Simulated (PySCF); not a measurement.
# Run report: C4H6F2, excited-state calculation

System: C4H6F2.
Method: TDDFT wB97X/pcSseg-1, vertical, gas phase, core orbitals frozen in the response (PySCF 2.14.0).

The geometry comes from this level: GFN2-xTB. It belongs to a series of runs on one base structure; here: wB97X/pcSseg-1; 3 states; aux def2-universal-jkfit; conv 1e-11.

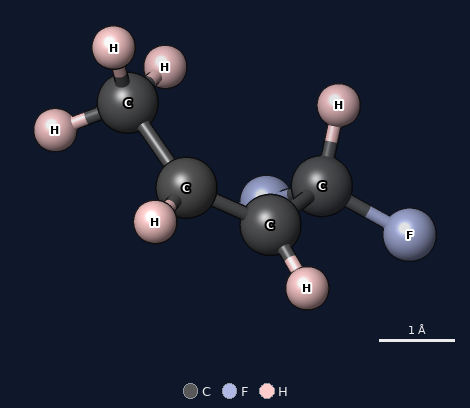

**Figure 1.** The input geometry (ball-and-stick view, seen at a tilt). Bond lengths as drawn: C–C 1.32 to 1.50 Å, C–F 1.35 to 1.36 Å and C–H 1.08 to 1.10 Å.

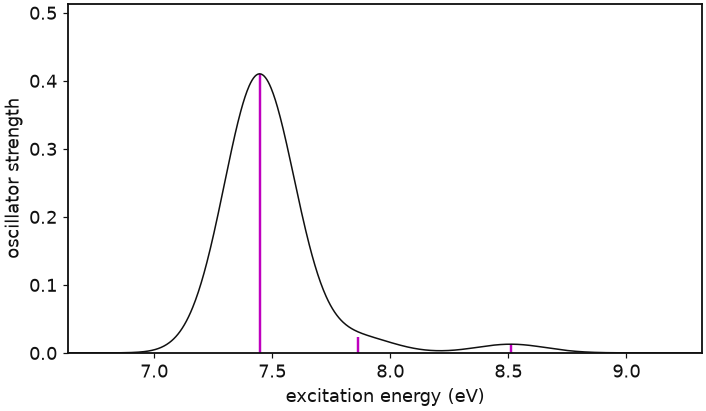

**Figure 2.** Computed excitations as sticks (degenerate states added up, dark ones marked on the axis), with a Gaussian envelope of 0.35 eV full width at half maximum, scaled to the tallest. Of the 3 states the lowest lies at 7.45 eV (f = 0.410); the strongest line is at 7.45 eV, or 167 nm (f = 0.410).

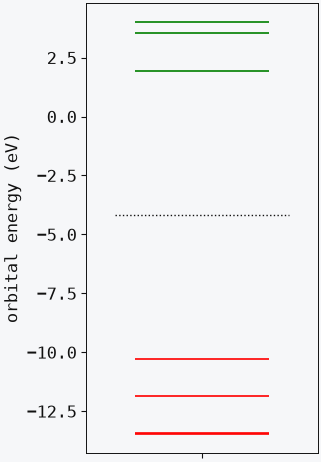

**Figure 3.** Orbital energies near the frontier; the dotted line parts filled from empty levels, and levels within 0.02 eV of each other stand side by side. Highest filled −10.29 eV, lowest empty 1.94 eV, 12.23 eV apart.

The input and output of the run follow.

## The input
```
{"job": {"kind": "uv", "xc": "wB97X", "basis": "pcSseg-1", "nstates": 3, "ntriplets": 0, "tda": false, "scf": {"aux": "def2-universal-jkfit", "conv": 1e-11}}, "charge": 0, "multiplicity": 1}
C      1.559406    -0.353483    -0.116456
C      0.607624     0.736764    -0.464732
C     -0.692192     0.756784    -0.211801
C     -1.434898    -0.339569     0.490953
F     -1.466264    -1.487453    -0.244661
F     -2.728989     0.011673     0.685325
H      1.094640    -1.130919     0.481699
H      1.937216    -0.806426    -1.032680
H      2.412724     0.056223     0.422494
H      1.043026     1.576990    -0.988918
H     -1.316212     1.579845    -0.524551
H     -1.014882    -0.601117     1.477299
```

The first line tells a small driver script what to run in PySCF; the rest is the geometry in Å.

Command:
```bash
OMP_NUM_THREADS=1 python <driver script> task.json out
```

## Output
```
final grid: 100272 points
cycle   1  E = -355.4769542956  dE =  9.128e-01  |g| = 7.609e-01  |ddm| = 2.886e+00
cycle   2  E = -355.4862849336  dE = -9.331e-03  |g| = 8.221e-01  |ddm| = 8.385e-01
cycle   3  E = -355.5826968505  dE = -9.641e-02  |g| = 5.006e-02  |ddm| = 4.285e-01
cycle   4  E = -355.5831939754  dE = -4.971e-04  |g| = 2.169e-02  |ddm| = 5.226e-02
cycle   5  E = -355.5833041066  dE = -1.101e-04  |g| = 5.322e-03  |ddm| = 2.472e-02
cycle   6  E = -355.5833108940  dE = -6.787e-06  |g| = 1.821e-03  |ddm| = 6.447e-03
cycle   7  E = -355.5833117880  dE = -8.940e-07  |g| = 5.093e-04  |ddm| = 1.960e-03
cycle   8  E = -355.5833118813  dE = -9.328e-08  |g| = 1.367e-04  |ddm| = 9.266e-04
cycle   9  E = -355.5833118869  dE = -5.610e-09  |g| = 6.259e-05  |ddm| = 2.036e-04
cycle  10  E = -355.5833118880  dE = -1.150e-09  |g| = 1.884e-05  |ddm| = 8.310e-05
cycle  11  E = -355.5833118881  dE = -1.181e-10  |g| = 8.326e-06  |ddm| = 2.774e-05
cycle  12  E = -355.5833118882  dE = -2.149e-11  |g| = 2.574e-06  |ddm| = 1.228e-05
cycle  13  E = -355.5833118882  dE = -3.524e-12  |g| = 4.874e-07  |ddm| = 4.752e-06
converged SCF energy = -355.5833118882

Static polarisability (au): isotropic 43.486, principal 30.829 40.711 58.919

Singlet excitations
state   eV       nm        f      main configurations
  1   7.4463    166.5   0.41014   H->L 0.94
  2   7.8629    157.7   0.02294   H-1->L 0.89
  3   8.5099    145.7   0.01276   H->L+1 0.75, H->L+2 0.20
```

## Key numbers

```tsv
quantity	value
outcome	converged
total energy	−355.583312 hartree
HOMO	−10.29 eV
LUMO	1.94 eV
dipole moment	2.74 D
mean polarisability	43.49 a.u.
lowest excitation	7.45 eV
hardware	1 CPU thread, shared host
wall time	8.1 s
peak memory	0.63 GiB
```

Settings noted for this run: wB97X/pcSseg-1; 3 states; aux def2-universal-jkfit; conv 1e-11.

Hardware used: one thread of Intel Xeon 6975P-C. The machine was shared with other jobs.
